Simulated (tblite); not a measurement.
## Run report: SiN$_{2}$H$_{5}$O, energy and gradient calculation

SiN$_{2}$H$_{5}$O, multiplicity 2, SMILES N[Si](N)O, computed with GFN1-xTB, R-SCC (tblite 0.8.0).

A bond length was changed on purpose from its optimised value.

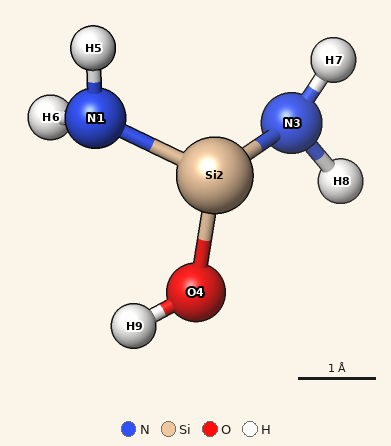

*The structure (ball-and-stick view, seen at a tilt; atoms are numbered from 1 in the order of the input).*

Bond lengths as drawn: H–N 1.01 to 1.16 Å, H–O 0.95 Å, N–Si 1.73 to 1.74 Å and O–Si 1.64 Å.

Key numbers:

| quantity | value |
| --- | --- |
| outcome | converged |
| total energy | −15.703257 hartree |
| largest force | 3.853 eV/Å |
| dipole moment | 1.49 D |
| hardware | 1 thread of Intel Xeon @ 2.70GHz, 189 GiB of memory available, shared host |
| peak memory | 0.067 GiB |

Notes:

The record of the run, not the program, notes: no spin polarisation.

The input (calc.py):
```python
import json
import numpy as np
from ase import Atom, Atoms
from tblite.ase import TBLite
from ase.units import kJ, mol as mol_
from ase.units import Debye

mol = Atoms([
    Atom("N", (0.636754, 1.165769, -1.063957)),
    Atom("Si", (0.588814, 0.060079, 0.271863)),
    Atom("N", (-0.207476, -1.453151, -0.052367)),
    Atom("O", (-0.387196, 0.711449, 1.420513)),
    Atom("H", (1.272014, 0.957749, -1.816587)),
    Atom("H", (-0.263076, 1.423159, -1.455557)),
    Atom("H", (0.312064, -2.191341, -0.498677)),
    Atom("H", (-0.841700, -1.884450, 0.816820)),
    Atom("H", (-0.448476, 1.660729, 1.471093)),
])
start = mol.get_positions()

mol.calc = TBLite(method="GFN1-xTB", multiplicity=2, accuracy=0.1, verbosity=0)
print(f"Energy: {mol.get_potential_energy() / (kJ / mol_):.6f} kJ/mol")
print(f"Dipole: {np.linalg.norm(mol.get_dipole_moment()) / Debye:.4f} D")
print("Charges:", np.round(mol.get_charges(), 4))
print("Forces (eV/angstrom):")
for a, F in zip(mol, mol.get_forces()):
    print(f"{a.symbol:<2} {F[0]:11.6f} {F[1]:11.6f} {F[2]:11.6f}")
json.dump(dict(energy=mol.get_potential_energy(), forces=mol.get_forces().tolist(), dipole=mol.get_dipole_moment().tolist(), charges=mol.get_charges().tolist(),
               symbols=mol.get_chemical_symbols(), start=start.tolist(), final=mol.positions.tolist()), open("results.json", "w"))
```

Launched with:
```bash
python calc.py
```

Output:
```
Energy: -41228.897124 kJ/mol
Dipole: 1.4944 D
Charges: [-0.503   0.381  -0.4475 -0.5236  0.1844  0.1998  0.1815  0.1829  0.3445]
Forces (eV/angstrom):
N    -0.251036   -0.095042   -0.513568
Si    0.330660   -0.217946    0.573688
N    -2.010345   -1.466932    2.862763
O     0.078354    0.305179   -0.345567
H     0.039814    0.242401   -0.077170
H     0.178101    0.147272    0.004334
H    -0.270157   -0.194904    0.052081
H     2.145171    1.236325   -2.952316
H    -0.240562    0.043645    0.395755
```

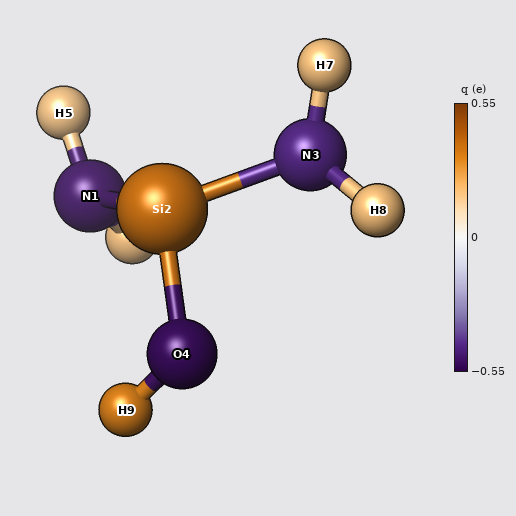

*Mulliken charges, as the colour of each atom (ball-and-stick view, seen at a tilt; atoms are numbered from 1 in the order of the input).*

By element: N −0.50 to −0.45, Si +0.38, O −0.52 and H +0.18 to +0.34 e.

The tblite run behind this (9 atoms in its input) needed 0.19 s of wall time on one thread of Intel Xeon at 2.7 GHz. The machine was shared, so the time is rough.
